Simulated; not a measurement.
# CH6GaN (built from SMILES [CH3][GaH][NH2]): a barrier at many levels of theory

How high is the barrier of this step (N2–H4 formed, Ga1–N2 loosened, C3–H4 broken), and how far do cheaper methods land from CCSD(T)?

The runs use an electronic-structure code, Gaussian basis; single points in def2-TZVPP on PBE0-D4/def2-TZVP structures.

Levels: SPW92, PBE-D4, BLYP-D4, r2SCAN-D4, B97M-V, PBE0-D4, B3LYP-D4, r2SCAN0-D4, BHLYP-D4, CAM-B3LYP-D4, wB97X-V, wB97M-V, B2PLYP, PBE-QIDH, RPA on PBE, Hartree-Fock, MP2, CCSD, CCSD(T). The reference is CCSD(T) at the basis limit, from triple and quadruple zeta. Zero-point energies come from PBE0-D4 vibrations.

Correlated methods freeze the cores. Filled d shells of the heavier atoms are correlated. B3LYP uses VWN-RPA correlation. B2PLYP carries no dispersion term here.

13 further runs of the same task are left out: 13 set aside as unsound or not needed.

## 1. The three structures

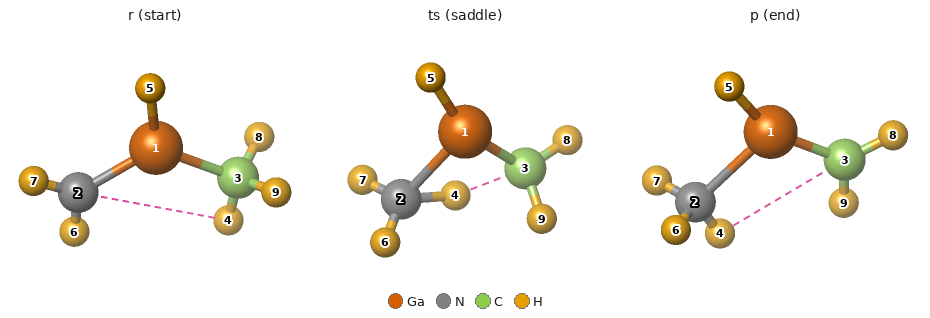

Start, saddle and end (gallium orange, nitrogen grey, carbon green, hydrogen amber); broken lines mark the pairs that change.

Charge 0, multiplicity 1. The folders r, ts and p hold the start, the saddle and the end; their coordinates stand in the first inputs.

```csv
pair,r (Å),ts (Å),p (Å)
N2–H4,3.276,1.275,1.015
Ga1–N2,1.819,2.045,2.146
C3–H4,1.091,1.519,2.910
```

## 2. wB97M-V/def2-TZVPP

r/in.yaml reads:

```yaml
crystal:
  periodic: [false, false, false]
  atoms:
    - {symbol: Ga, position_ang: [-0.745516, -0.039899, -0.001057]}
    - {symbol: N, position_ang: [-0.284358, -0.447699, 1.710365]}
    - {symbol: C, position_ang: [0.691323, 0.359629, -1.275909]}
    - {symbol: H, position_ang: [1.675032, 0.294980, -0.808177]}
    - {symbol: H, position_ang: [-2.281897, -0.044815, -0.305367]}
    - {symbol: H, position_ang: [0.662062, -0.482680, 2.049155]}
    - {symbol: H, position_ang: [-0.947154, -0.666208, 2.434388]}
    - {symbol: H, position_ang: [0.661412, -0.338141, -2.116441]}
    - {symbol: H, position_ang: [0.568996, 1.364831, -1.686860]}
basis:
  gaussian: {orbitals: def2-TZVPP}
hamiltonian: {xc: {name: wB97M-V}}
```

ts/in.yaml reads:

```yaml
crystal:
  periodic: [false, false, false]
  atoms:
    - {symbol: Ga, position_ang: [-1.081624, 0.154304, -0.360914]}
    - {symbol: N, position_ang: [0.118625, -0.244548, 1.246294]}
    - {symbol: C, position_ang: [0.578607, 0.200396, -1.247518]}
    - {symbol: H, position_ang: [0.800975, -0.296486, 0.170675]}
    - {symbol: H, position_ang: [-2.595466, -0.127927, -0.138776]}
    - {symbol: H, position_ang: [0.318628, 0.410171, 1.993971]}
    - {symbol: H, position_ang: [0.039673, -1.170550, 1.650226]}
    - {symbol: H, position_ang: [0.691373, -0.045302, -2.301902]}
    - {symbol: H, position_ang: [1.129110, 1.119942, -1.011958]}
basis:
  gaussian: {orbitals: def2-TZVPP}
hamiltonian: {xc: {name: wB97M-V}}
```

p/in.yaml reads:

```yaml
crystal:
  periodic: [false, false, false]
  atoms:
    - {symbol: Ga, position_ang: [-0.904200, 0.037502, -0.508052]}
    - {symbol: N, position_ang: [0.118785, -0.268420, 1.353026]}
    - {symbol: C, position_ang: [0.437830, 0.371589, -1.657556]}
    - {symbol: H, position_ang: [1.101156, -0.150869, 1.127110]}
    - {symbol: H, position_ang: [-2.376973, -0.158753, -0.075911]}
    - {symbol: H, position_ang: [-0.126804, 0.406998, 2.067964]}
    - {symbol: H, position_ang: [-0.010397, -1.196133, 1.740698]}
    - {symbol: H, position_ang: [0.284842, 0.576652, -2.710286]}
    - {symbol: H, position_ang: [1.475664, 0.381432, -1.336895]}
basis:
  gaussian: {orbitals: def2-TZVPP}
hamiltonian: {xc: {name: wB97M-V}}
```

The command line of these runs was not kept.

After this run come: CCSD(T)/def2-TZVPP; MP2/def2-QZVPP; Vibrations of the start structure; Vibrations of the end structure.

Q: Predict the outcome of this session. Wanted: barrier, CCSD(T)/CBS; reverse barrier, CCSD(T)/CBS; step energy, CCSD(T)/CBS; barrier with zero-point energy; step energy with zero-point energy; imaginary mode at the saddle; largest T1 diagnostic.

The runs gave:

| quantity | value |
| --- | --- |
| barrier, CCSD(T)/CBS | 287.7 kJ/mol |
| reverse barrier, CCSD(T)/CBS | 100.1 kJ/mol |
| step energy, CCSD(T)/CBS | +187.5 kJ/mol |
| barrier with zero-point energy | 275.4 kJ/mol |
| step energy with zero-point energy | +189.6 kJ/mol |
| imaginary mode at the saddle | 1561i cm⁻¹ |
| largest T1 diagnostic | 0.015 |

PBE-QIDH is the best functional here (-0.6 kJ/mol from CCSD(T)/CBS); SPW92 is the worst (-54.5 kJ/mol). By rung, the mean size of the error is: LDA 54.5, GGA 34.0, meta-GGA 14.6, hybrid 11.9, range-separated hybrid 3.8, double hybrid 2.5 kJ/mol. PBE-D4 gives a barrier 39.1 kJ/mol too low, outside chemical accuracy (1 kcal/mol, 4.2 kJ/mol). Every functional without exact exchange puts the barrier too low, the usual mark of self-interaction error, which favours the spread-out density of a saddle. The barrier rises with the share of exact exchange, from BLYP-D4 through B3LYP-D4 to BHLYP-D4 (-28.9, -10.6, +15.9 kJ/mol). Hartree-Fock, with no correlation, is off by +60.0 kJ/mol. Zero-point motion lowers the barrier by 12.2 kJ/mol. The restricted Hartree–Fock reference is unstable towards an unrestricted one at one or more of these structures.

Cost: 97 of the runs behind this (inputs of 4 to 9 atoms) took 0.25 s to 1.8 min of wall time each (median 2.6 s), on 4 threads (processor not recorded). Among them: PBE-D4/def2-TZVPP (5 runs, 4 to 9 atoms), 0.32 to 1.9 s each; B3LYP-D4/def2-TZVPP (5 runs, 4 to 9 atoms), 0.3 to 2.7 s each; PBE0-D4/def2-TZVPP (5 runs, 4 to 9 atoms), 0.26 to 2.6 s each; wB97X-V/def2-TZVPP (5 runs, 4 to 9 atoms), 0.71 to 6.5 s each; MP2/def2-QZVPP (4 runs, 5 to 9 atoms), 4.8 to 17 s each; PBE0-D4/def2-TZVP vibrational analysis (5 runs, 4 to 9 atoms), 2.8 to 91 s each. This isn't a like-for-like benchmark. The program was a development build.
